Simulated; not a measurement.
**ReS: magnetic states**

The task, for ReS: relax the cell, then find which magnetic order is lowest, then follow the energy without spin against volume.

Method: DFT r2SCAN, scalar-relativistic, plane waves, PAW.

1 further run of the same task is left out (it didn't finish). Runs told in other sessions of the task aren't counted.

### Step 1. The system as given

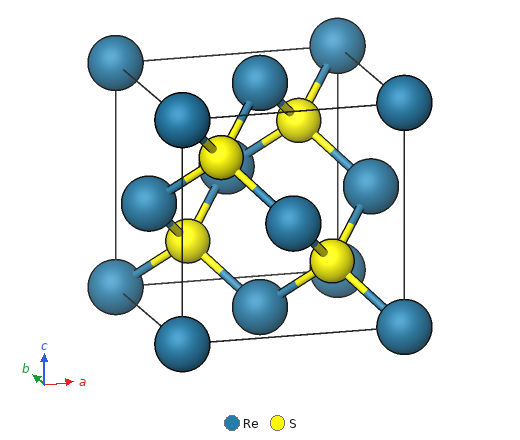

The starting structure, seen slightly off an axis (rhenium blue, sulfur yellow). Atoms on the faces are drawn again on the opposite ones. The cell drawn here is the conventional one.

Coordinates:

```cif
data_structure
_symmetry_space_group_name_H-M 'F-43m'
_symmetry_Int_Tables_number 216
_cell_length_a 5.0305
_cell_length_b 5.0305
_cell_length_c 5.0305
_cell_angle_alpha 90.000
_cell_angle_beta 90.000
_cell_angle_gamma 90.000
_cell_volume 127.30
loop_
_atom_site_label
_atom_site_type_symbol
_atom_site_symmetry_multiplicity
_atom_site_Wyckoff_symbol
_atom_site_fract_x
_atom_site_fract_y
_atom_site_fract_z
_atom_site_occupancy
Re1 Re 4 a 0.00000 0.00000 0.00000 1
S1 S 4 d 0.25000 0.25000 0.75000 1
```

The structure is invented: a known structure type filled with these elements, not a reported compound.

### Step 2. Quick check of gap, pressure and forces

input.yaml reads:

```yaml
crystal:
  lattice:
    - [0.0, 2.5152718246, 2.5152718246]
    - [2.5152718246, 0.0, 2.5152718246]
    - [2.5152718246, 2.5152718246, 0.0]
  atoms:
    - { symbol: Re, position: [0.0, 0.0, 0.0], spin: 2.0 }
    - { symbol: S, position: [0.25, 0.25, 0.25] }
basis:
  ecutwfc: 500
kpoints:
  mp_grid: { grid: [6, 6, 6] }
hamiltonian:
  xc: r2scan
scf:
  occupations: { method: gaussian, width: 0.1 }
  lower_state_search: "off"
output:
  forces: true
  stress: true
  eigenvalues: true
  populations: true
magnetization:
  spin_polarized: true
```

Started as:

```
$ dft run input.yaml --threads 1 --pin off --max-ram 2560MiB --backend cpu --events-out ev --progress --plain --runs-dir out
```

The log of the run, cut to the lines that bear on the results:

```text
Warning: RAYON_NUM_THREADS=1 ignored (pool sized by the plan → 1); use --threads N
[...]
Pseudopotentials: kind: paw
Pseudopotential: Re, paw, valence charge 15, recommended cutoff 500 eV (meta_gga), Re.paw
Pseudopotential: S, paw, valence charge 6, recommended cutoff 500 eV (meta_gga), S.paw
Functional definition: r2SCAN
[...]
Crystal: 2 atoms, lattice volume = 31.826 Å³
Basis set: ecut = 500 eV, 869 PW (Γ), exchange–correlation on 108×108×108 points (64 copies of the dense FFT grid, shifted against one another)
Bands: 16, of which v1, the nominal top of the filled ones, is band 11 counted from 1 (10 counted from 0)
Symmetry: 24 space group operations
Space group: F-43m (ITA 216), of the structure as read, at distance tolerance 3.2e-5 Å
Magnetic group: BNS 216.74 (UNI 1576), of the structure as read, at distance tolerance 3.2e-5 Å
[...]
WARN: the starting moments were not kept: the SCF closed with an absolute magnetisation of 5.6e-4 μB, where they sum to 2 μB in size (1 site). That is at most 0.1 of that sum. Measured as dr2_m measures the in/out step, that magnetisation stands 7.3e-8 eV from none, at or under the [...]
Free energy (F): -11785.948604 eV
[...]
E sigma→0 (E₀):  -11785.942693 eV
Entropy (-TS):   -0.011821 eV (-5.911 meV/atom)
Fermi energy:    15.776929 eV
[...]
--- Forces (eV/Å), atoms counted from 1 ---
  atom   1  Re    -0.00000000     0.00000000    -0.00000000
  atom   2  S     -0.00000000     0.00000000     0.00000000
[...]
--- Stress (GPa, compression-positive) ---
       24.566328       0.000000       0.000000
        0.000000      24.566328      -0.000000
        0.000000      -0.000000      24.566328
  P = ⅓ Tr σ = 24.5663 GPa (245.663 kbar)
--- Band table (eV; the first three rows and the last of 32) ---
  k-point 0 ↑: bands = ["-65.5304", "-27.0001", "-27.0001", "-27.0001", "-1.4179", "8.6341", "8.6341", "8.6341", "14.2600", "14.2600", "17.9021", "21.4491", "21.4491", "21.4491", "25.3840", "25.3840"]
[...]
--- Löwdin populations: 2 sites ---
  site symbol       q [e]    m [muB]
     0     Re     14.9886    -0.0005
     1      S      5.6737    -0.0001
  spilling = 0.016082 (of n_electrons = 21.000000)
```

It took 26 s on 1 thread of Intel Xeon at 2.50GHz (Skylake/Cascade Lake), shared host; peak memory 0.41 GiB.

By site:

| atom | Löwdin electrons |
| --- | --- |
| Re1 | 14.99 |
| S2 | 5.67 |

The Löwdin counts miss 0.34 of the 21 electrons, which the atomic orbitals do not span, so they are no charges.

From the probe: pressure 24.6 GPa, largest force 0.00 eV/Å, gap on this mesh none (metal). Stress or forces are large, so a loose relaxation on a coarse mesh comes first.

### Step 3. Coarse relaxation

input.yaml reads:

```yaml
crystal:
  lattice:
    - [0.0, 2.5152718246, 2.5152718246]
    - [2.5152718246, 0.0, 2.5152718246]
    - [2.5152718246, 2.5152718246, 0.0]
  atoms:
    - { symbol: Re, position: [0.0, 0.0, 0.0] }
    - { symbol: S, position: [0.25, 0.25, 0.25] }
basis:
  ecutwfc: 500
kpoints:
  mp_grid: { grid: [8, 8, 8] }
hamiltonian:
  xc: r2scan
scf:
  occupations: { method: gaussian, width: 0.1 }
output:
  forces: true
  stress: true
  eigenvalues: true
relax:
  adjacent_minimum: "off"
  f_tol: 0.05
  max_steps: 80
  cell: { stress_tol: 0.5 }
```

Started as:

```
$ dft run input.yaml --threads 1 --pin off --max-ram 2560MiB --backend cpu --events-out ev --progress --plain --runs-dir out
```

The log of the run:

```text
Warning: RAYON_NUM_THREADS=1 ignored (pool sized by the plan → 1); use --threads N
Engine: dft, x86_64-unknown-linux-gnu
[... 4 set-up lines as earlier in the session ...]
  parameter k0 = 0.174
  parameter k1 = 0.065
  parameter a1 = 4.9479
  exchange = r2scan_x(k0 = k0, k1 = k1, a1 = a1)
  correlation = r2scan_c
Crystal: 2 atoms, lattice volume = 31.826 Å³
Basis set: ecut = 500 eV, 869 PW (Γ), exchange–correlation on 108×108×108 points (64 copies of the dense FFT grid, shifted against one another)
Bands: 15, of which v1, the nominal top of the filled ones, is band 11 counted from 1 (10 counted from 0)
[... 2 set-up lines as earlier in the session ...]
k-points: 29 of 512 (time reversal used)
Non-local potential: Re, projectors of the file, l = 0: 3, l = 1: 2, l = 2: 2, l = 3: 1
Non-local potential: S, projectors of the file, l = 0: 2, l = 1: 2, l = 2: 2
PAW form: soft (Blöchl's): semilocal exchange-correlation on the pseudo side does not see the compensation charge
PAW frozen core: Re, regenerated for the run's functional (the file was generated under x = pbe(κ = 0.804, μ = 0.2195149727645171), c = pbe(β = 0.06672455060314922))
PAW frozen core: S, regenerated for the run's functional (the file was generated under x = pbe(κ = 0.804, μ = 0.2195149727645171), c = pbe(β = 0.06672455060314922))
PAW one-centre angular grid: Re, 590 points (default); XC on 160 Gauss nodes
PAW one-centre angular grid: S, 302 points (default); XC on 160 Gauss nodes
Initial density: superposition of atomic densities (neutral atoms: chi_scale 0, normalization atom), corrected by the library's trained network
Initial wavefunctions: pseudopotential atomic-orbital guess
Functional: x = r2scan, c = r2scan; τ floored in thin density (d = 2e-4 eV/Å³)
SCF iter   1: F=—  HF=-11785.875174 eV  |F-HF|=—  |Δ(HF+E_count)|=         —  Δρ=8.65e-3  dr2=2.30e-2  dr2_τ=1.41e-1  ethr=1.77e-3  ⟨swp⟩=5.2  Hψ=2566  notcnv=0
preconditioner: auto → Kerker (q_TF=auto, 2.546 Å⁻¹)  [metal: Δε(μ)=0.042 eV  Ē_g=11.230 eV  σ=0.100 eV  W_gap=0.23  n_scr=14 (ndim 8)  ℏωp=23.7 eV  f_vac=0.002  D(μ)=2.32/eV (n_scr^D=26)]
SCF iter   2: F=—  HF=-11785.925683 eV  |F-HF|=—  |Δ(HF+E_count)|=   5.05e-2  Δρ=4.96e-3  dr2=5.95e-3  dr2_τ=5.81e-4  ethr=1.10e-4  ⟨swp⟩=2.3  Hψ=962  notcnv=0  defer=12
SCF iter   3: F=—  HF=-11785.927260 eV  |F-HF|=—  |Δ(HF+E_count)|=   1.58e-3  Δρ=1.77e-3  dr2=1.22e-3  dr2_τ=1.28e-4  ethr=2.83e-5  ⟨swp⟩=1.0  Hψ=423  notcnv=0  defer=12
SCF iter   4: F=—  HF=-11785.927716 eV  |F-HF|=—  |Δ(HF+E_count)|=   4.56e-4  Δρ=6.07e-4  dr2=1.12e-4  dr2_τ=2.60e-6  ethr=5.82e-6  ⟨swp⟩=2.9  Hψ=631  notcnv=0  defer=12
SCF iter   5: F=—  HF=-11785.927856 eV  |F-HF|=—  |Δ(HF+E_count)|=   1.40e-4  Δρ=9.13e-5  dr2=2.82e-6  dr2_τ=2.13e-7  ethr=5.31e-7  ⟨swp⟩=2.0  Hψ=592  notcnv=0  defer=12
SCF iter   6: F=—  HF=-11785.927858 eV  |F-HF|=—  |Δ(HF+E_count)|=   1.94e-6  Δρ=2.27e-5  dr2=2.07e-7  dr2_τ=1.57e-8  ethr=1.34e-8  ⟨swp⟩=2.3  Hψ=649  notcnv=0  defer=12
SCF iter   7: F=-11785.927858 eV  HF=-11785.927858 eV  |F-HF|=1.38e-9  |Δ(HF+E_count)|=   2.33e-7  Δρ=6.58e-6  dr2=1.26e-8  dr2_τ=9.85e-10  ethr=4.76e-10  ⟨swp⟩=7.3  Hψ=2065  notcnv=0
SCF 1 converged in 7 iterations: F = -11785.927858 eV  dr2 = 1.26e-8
relax step   1: F+E_penalty+E_count = -11785.92785830 eV  Δ(F+E_penalty+E_count) = +0.000e0 eV  max|allowed force component| = 3.007e-17 eV/Å  Δτ_max = 0.0000 Å  P = +24.747 GPa  Ω = 31.826 Å³  (7 SCF iters, dr2 threshold 1.00e-7 eV, accepted)
Crystal: 2 atoms, lattice volume = 35.700 Å³
Basis set: ecut = 500 eV, 893 PW (Γ), exchange–correlation on 108×108×108 points (64 copies of the dense FFT grid, shifted against one another)
Initial density: handed on by an earlier stage of this run
Initial wavefunctions: those handed on with the density
iter 1 solved again at ethr=1.62e-4 eV; its pass at ethr=3.10e-3 eV (dr2=3.40e-2 eV) is discarded
SCF iter   1: F=—  HF=-11785.812246 eV  |F-HF|=—  |Δ(HF+E_count)|=         —  Δρ=9.42e-3  dr2=3.33e-2  dr2_τ=4.69e-1  ethr=1.62e-4  ⟨swp⟩=1.0  Hψ=2805  notcnv=0
preconditioner: auto → Kerker (q_TF=auto, 2.497 Å⁻¹)  [metal: Δε(μ)=0.073 eV  Ē_g=10.205 eV  σ=0.100 eV  W_gap=0.36  n_scr=14 (ndim 8)  ℏωp=22.4 eV  f_vac=0.006  D(μ)=2.63/eV (n_scr^D=26)]
SCF iter   2: F=—  HF=-11786.172337 eV  |F-HF|=—  |Δ(HF+E_count)|=   3.60e-1  Δρ=6.40e-3  dr2=1.98e-2  dr2_τ=8.28e-4  ethr=1.59e-4  ⟨swp⟩=2.0  Hψ=842  notcnv=0
SCF iter   3: F=—  HF=-11786.168662 eV  |F-HF|=—  |Δ(HF+E_count)|=   3.68e-3  Δρ=3.08e-3  dr2=5.44e-3  dr2_τ=8.80e-5  ethr=9.43e-5  ⟨swp⟩=1.3  Hψ=486  notcnv=0
SCF iter   4: F=—  HF=-11786.167945 eV  |F-HF|=—  |Δ(HF+E_count)|=   7.18e-4  Δρ=9.67e-4  dr2=2.27e-4  dr2_τ=3.53e-5  ethr=2.59e-5  ⟨swp⟩=2.0  Hψ=599  notcnv=0
SCF iter   5: F=—  HF=-11786.168043 eV  |F-HF|=—  |Δ(HF+E_count)|=   9.78e-5  Δρ=3.42e-4  dr2=5.76e-5  dr2_τ=1.12e-5  ethr=1.08e-6  ⟨swp⟩=2.6  Hψ=695  notcnv=0
SCF iter   6: F=—  HF=-11786.168051 eV  |F-HF|=—  |Δ(HF+E_count)|=   8.90e-6  Δρ=1.43e-4  dr2=8.75e-6  dr2_τ=3.88e-7  ethr=2.74e-7  ⟨swp⟩=2.1  Hψ=517  notcnv=0
SCF iter   7: F=—  HF=-11786.168052 eV  |F-HF|=—  |Δ(HF+E_count)|=   1.15e-7  Δρ=4.67e-5  dr2=9.73e-7  dr2_τ=4.04e-8  ethr=4.17e-8  ⟨swp⟩=2.3  Hψ=600  notcnv=0
SCF iter   8: F=-11786.168051 eV  HF=-11786.168051 eV  |F-HF|=4.67e-8  |Δ(HF+E_count)|=   7.94e-8  Δρ=1.39e-5  dr2=8.53e-8  dr2_τ=3.15e-9  ethr=9.52e-10  ⟨swp⟩=5.6  Hψ=1960  notcnv=0
SCF 2 converged in 8 iterations: F = -11786.168051 eV  dr2 = 8.53e-8
relax step   2: F+E_penalty+E_count = -11786.16805140 eV  Δ(F+E_penalty+E_count) = -2.402e-1 eV  max|allowed force component| = 5.089e-17 eV/Å  Δτ_max = 0.0000 Å  P = -2.083 GPa  Ω = 35.700 Å³  energy of the carried Pulay correction = -7.904e-4 eV  (8 SCF iters, dr2 threshold 2.00e-7 eV, accepted)
Crystal: 2 atoms, lattice volume = 35.366 Å³
iter 1 solved again at ethr=7.93e-7 eV; its pass at ethr=3.10e-3 eV (dr2=1.66e-4 eV) is discarded
SCF iter   1: F=—  HF=-11786.168155 eV  |F-HF|=—  |Δ(HF+E_count)|=         —  Δρ=7.09e-4  dr2=1.48e-4  dr2_τ=2.82e-3  ethr=7.93e-7  ⟨swp⟩=2.0  Hψ=2696  notcnv=0
preconditioner: auto → Kerker (q_TF=auto, 2.501 Å⁻¹)  [metal: Δε(μ)=0.090 eV  Ē_g=10.359 eV  σ=0.100 eV  W_gap=0.43  n_scr=14 (ndim 8)  ℏωp=22.5 eV  f_vac=0.000  D(μ)=2.53/eV (n_scr^D=26)]
SCF iter   2: F=—  HF=-11786.170702 eV  |F-HF|=—  |Δ(HF+E_count)|=   2.55e-3  Δρ=4.78e-4  dr2=1.05e-4  dr2_τ=3.59e-6  ethr=7.07e-7  ⟨swp⟩=2.0  Hψ=714  notcnv=0
SCF iter   3: F=—  HF=-11786.170684 eV  |F-HF|=—  |Δ(HF+E_count)|=   1.81e-5  Δρ=2.32e-4  dr2=2.93e-5  dr2_τ=4.82e-7  ethr=4.99e-7  ⟨swp⟩=1.0  Hψ=435  notcnv=0
SCF iter   4: F=—  HF=-11786.170681 eV  |F-HF|=—  |Δ(HF+E_count)|=   2.81e-6  Δρ=5.54e-5  dr2=8.15e-7  dr2_τ=1.16e-7  ethr=1.39e-7  ⟨swp⟩=2.0  Hψ=578  notcnv=0
SCF iter   5: F=-11786.170681 eV  HF=-11786.170681 eV  |F-HF|=2.53e-8  |Δ(HF+E_count)|=   6.42e-7  Δρ=1.77e-5  dr2=1.61e-7  dr2_τ=5.62e-8  ethr=9.52e-10  ⟨swp⟩=6.0  Hψ=2054  notcnv=0
SCF 3 converged in 5 iterations: F = -11786.170681 eV  dr2 = 1.61e-7
relax step   3: F+E_penalty+E_count = -11786.17068139 eV  Δ(F+E_penalty+E_count) = -2.630e-3 eV  max|allowed force component| = 6.129e-17 eV/Å  Δτ_max = 0.0000 Å  P = -0.363 GPa  Ω = 35.366 Å³  energy of the carried Pulay correction = -7.258e-4 eV  (5 SCF iters, dr2 threshold 2.00e-7 eV, accepted)
Initial wavefunctions: pseudopotential atomic-orbital guess (no wavefunctions were taken with the density)
iter 1 solved again at ethr=9.06e-8 eV; its pass at ethr=3.10e-3 eV (dr2=1.90e-5 eV) is discarded
SCF iter   1: F=—  HF=-11786.171548 eV  |F-HF|=—  |Δ(HF+E_count)|=         —  Δρ=2.01e-4  dr2=1.94e-6  dr2_τ=1.76e-5  ethr=9.06e-8  ⟨swp⟩=3.3  Hψ=3702  notcnv=0
preconditioner: auto → Kerker (q_TF=auto, 2.501 Å⁻¹)  [metal: Δε(μ)=0.091 eV  Ē_g=10.354 eV  σ=0.100 eV  W_gap=0.43  n_scr=14 (ndim 8)  ℏωp=22.5 eV  f_vac=0.000  D(μ)=2.53/eV (n_scr^D=26)]
SCF iter   2: F=—  HF=-11786.171554 eV  |F-HF|=—  |Δ(HF+E_count)|=   5.71e-6  Δρ=1.05e-4  dr2=5.32e-7  dr2_τ=4.79e-7  ethr=9.22e-9  ⟨swp⟩=2.1  Hψ=740  notcnv=0
SCF iter   3: F=—  HF=-11786.171555 eV  |F-HF|=—  |Δ(HF+E_count)|=   9.39e-7  Δρ=6.16e-6  dr2=7.09e-9  dr2_τ=2.33e-9  ethr=2.53e-9  ⟨swp⟩=2.0  Hψ=738  notcnv=0
SCF iter   4: F=-11786.171555 eV  HF=-11786.171555 eV  |F-HF|=1.18e-9  |Δ(HF+E_count)|=   1.15e-8  Δρ=1.83e-6  dr2=5.83e-10  dr2_τ=9.06e-10  ethr=9.52e-12  ⟨swp⟩=5.9  Hψ=1897  notcnv=0
SCF 4 converged in 4 iterations: F = -11786.171555 eV  dr2 = 5.83e-10
relax step   4: F+E_penalty+E_count = -11786.17155480 eV  Δ(F+E_penalty+E_count) = -8.734e-4 eV  max|allowed force component| = 7.055e-17 eV/Å  Δτ_max = 0.0000 Å  P = -0.352 GPa  Ω = 35.366 Å³  stress off target by 3.52e-1 GPa  SCF on the basis re-selected at this cell (its energy is not comparable with the rows above)  (4 SCF iters)
basis re-selected at this cell: Δ(F+E_penalty+E_count) = -8.734e-4 eV, ΔP = +0.011 GPa vs the last step (what re-selecting the basis moved, of the pressure what is left beyond the Pulay correction that the steps carried, after the strain that the cell walked since its last selection, with what the two solves' SCF thresholds leave and, on support functions, any second-order correction that the steps lacked; it is no measure of the basis error at this ecutwfc). This SCF's stress stands 3.52e-1 GPa from its target on what of the cell is left free (relax.cell.stress_tol is 5.00e-1 GPa) and its largest allowed force component is 7.05e-17 eV/Å (relax.f_tol is 5.00e-2 eV/Å): within both
SCF converged after 4 iterations
Free energy (F): -11786.171555 eV
Harris-Foulkes:  -11786.171555 eV  (|F-HF|=1.18e-9)
Internal energy: -11786.158899 eV  (E = F + TS)
E sigma→0 (E₀):  -11786.165227 eV
Entropy (-TS):   -0.012656 eV (-6.328 meV/atom)
Fermi energy:    13.807133 eV
--- Per-component energies (eV) ---
  E_band       = -204.894130
  E_kinetic    = 653.887710
  E_local      = -1399.174518  (includes V_loc(G=0)·N_el)
  E_nonlocal   = 80.656052
  E_hartree    = 510.449423
  E_xc         = -478.199695
  E_vxc        = -434.883319  (∫ρ·V_xc dr)
  E_paw        = -9300.229552  (= ΣΔE_a)
  E_vpaw       = -148.513191  (= ΣTr[D̂ρ^β])
  E_aug_tail   = -0.000035  (compensation charges beyond the density's cutoff)
  E_vtau       = 22.234308  (kinetic-family band-sum trace: ∫τ·v_τ [+ j·A + Jᵃ·Aᵃ] dr)
  E_ewald      = -1852.967647
  E_core_change = -0.580637  (= ΣΔE_core)
  E_smearing   = -0.012656  (= −TS)
  E_closure    = -0.000000  (closes the sum)
  Σ components = -11786.171555   (vs F -11786.171555, Δ=0.00e0)
--- Forces (eV/Å), atoms counted from 1 ---
  atom   1  Re    -0.00000000     0.00000000     0.00000000
  atom   2  S     -0.00000000     0.00000000     0.00000000
  max |Σ_I F_I| component: 1.80e-16 eV/Å
--- Stress (GPa, compression-positive) ---
       -0.352113       0.000000       0.000000
        0.000000      -0.352113      -0.000000
        0.000000      -0.000000      -0.352113
  P = ⅓ Tr σ = -0.3521 GPa (-3.521 kbar)
--- Band table (eV; the first three rows and the last of 29) ---
  k-point 0: bands = ["-67.5965", "-28.9952", "-28.9952", "-28.9952", "-2.7783", "7.2265", "7.2265", "7.2265", "12.5158", "12.5158", "15.5132", "18.9869", "18.9869", "18.9869", "22.4947"]
  k-point 1: bands = ["-67.5962", "-29.0076", "-28.9970", "-28.9970", "-2.6216", "7.0255", "7.3176", "7.3176", "12.4474", "12.4474", "16.1139", "18.2801", "18.9687", "18.9687", "21.6147"]
  k-point 2: bands = ["-67.5954", "-29.0375", "-29.0015", "-29.0015", "-2.2315", "6.6910", "7.5181", "7.5181", "12.4531", "12.4531", "15.9880", "17.8694", "18.3342", "18.3342", "20.8221"]
  k-point 28: bands = ["-67.5936", "-29.0639", "-29.0412", "-29.0260", "-1.2619", "6.9867", "7.1069", "8.8270", "11.2825", "12.3829", "13.6978", "15.2608", "16.7004", "21.9645", "22.3817"]
--- Relaxed structure (3 steps of the walk, 3 accepted, 1 SCFs on fresh bases) ---
  F+E_penalty+E_count = -11786.17155480 eV   max|allowed force component| = 7.055e-17 eV/Å   (the final SCF, on the basis selected at the relaxed cell)
  cell:  # Å, volume = 35.3660 Å³
    - [7.13352084605383e-34, 2.6052651644287406, 2.6052651644287406]
    - [2.6052651644287406, -1.1362679633357166e-32, 2.6052651644287406]
    - [2.6052651644287406, 2.6052651644287406, -1.4776578895397212e-33]
  atoms:
    - { symbol: Re, position: [1.7866206319939986e-33, -1.1230186829676564e-33, -1.7355743282227414e-33] }
    - { symbol: S, position: [0.25, 0.25, 0.25] }
```

Wall time 34 s (1 thread of Intel Xeon at 2.50GHz (Skylake/Cascade Lake), shared host); peak memory 0.42 GiB.

Step by step:

```
step  energy from step 1 (eV/cell)  largest force component (eV/Å)  pressure (GPa)  volume (Å³)
   1                        0.0000                          0.0000           24.75        31.83
   2                       -0.2402                          0.0000           -2.08        35.70
   3                       -0.2428                          0.0000           -0.36        35.37
   4                       -0.2437                          0.0000           -0.35        35.37
```

Step 1 is the start. Step 4 repeats the geometry before it on a plane-wave basis chosen anew for that cell, so its energy need not be comparable with the rows above.

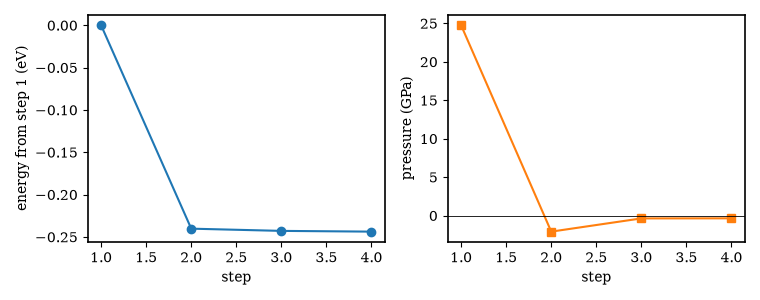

Energy and pressure along the relaxation.

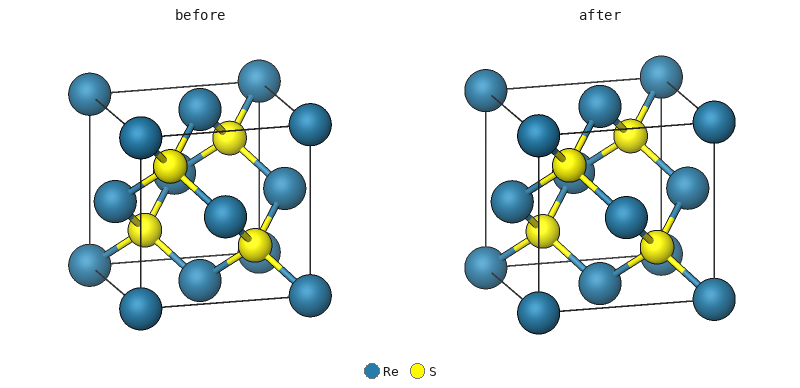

Before and after, at one scale.

Lengths and angles in the start's conventional setting:

|  | before | after | change |
| --- | --- | --- | --- |
| a (Å) | 5.031 | 5.211 | +3.6 % |
| b (Å) | 5.031 | 5.211 | +3.6 % |
| c (Å) | 5.031 | 5.211 | +3.6 % |
| volume (Å³/atom) | 15.91 | 17.68 | +11.1 % |
| shortest distance (Å) | 2.178 | 2.256 | +3.6 % |
| space group (0.01 Å) | F-43m | F-43m | same |

Forces and stress were held to the start's 24 operations: a distortion of lower symmetry was not tested.

[end of part 1 of 2]
